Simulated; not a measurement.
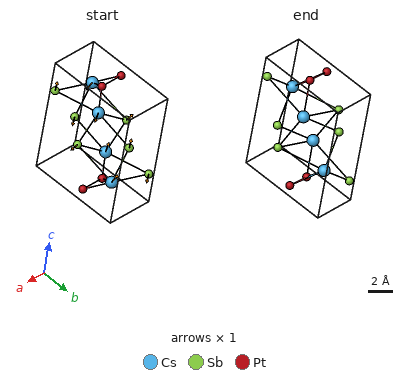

The structure of solid Cs2Sb2Pt (built on the Sr2I2O-15 type type) before (left) and after (right) a relaxation, at one scale. The orange arrows give the displacements (the part carried along by the change of the cell is left out), at their true length.

Style: ball-and-stick. Shown: the cell of the calculation, slightly off an axis.

All numbers below come from an electronic-structure code, DFT, PBEsol, plane waves, PAW. Settings: plane-wave cutoff 420 eV; k-point mesh 4 × 4 × 4; occupations fermi dirac; smearing width 0.03 eV; no spin polarisation; cell and atoms relaxed; force threshold 0.01 eV/Å; at most 120 steps.

Question: Describe what moved and what it gained.

Answer: The run was cut off at its time limit before the relaxation converged, so the last structure is only a point on the way. The largest moves relative to the cell, 1.01 Å, are those of Cs atoms. By element the largest moves are Cs 1.01 Å, Sb 0.93 Å, Pt 0.03 Å. Cell: a 7.033 → 6.010 Å (−14.5 %), b 8.138 → 7.893 Å (−3.0 %), c 8.848 → 9.044 Å (+2.2 %), α 117.3° → 115.8°, β 113.2° → 108.9°. Volume −10.5 %. Among the contacts that change: Cs–Pt 2.572 → 3.172 Å, Pt–Pt 3.517 → 3.002 Å, Cs–Sb 3.981 → 3.502 Å, Cs–Sb 3.909 → 3.494 Å. Among the angles between lasting bonds that change: Cs–Pt–Cs 121.5° → 84.2°, Cs–Sb–Cs 101.5° → 70.0°, Cs–Sb–Cs 101.8° → 70.4°. The space group stays P-1 (No. 2). Over 6 geometry steps the energy falls by 1003 meV per atom. The largest force component goes from 2.5 to 1.7 eV/Å. Pressure: 3.31 GPa at the start and −2.25 GPa at the end. The run took 5.9 min on 4 threads of Intel(R) Xeon(R) Processor @ 2.50GHz (Skylake/Cascade Lake), on a shared host, peak memory 1.6 GiB.
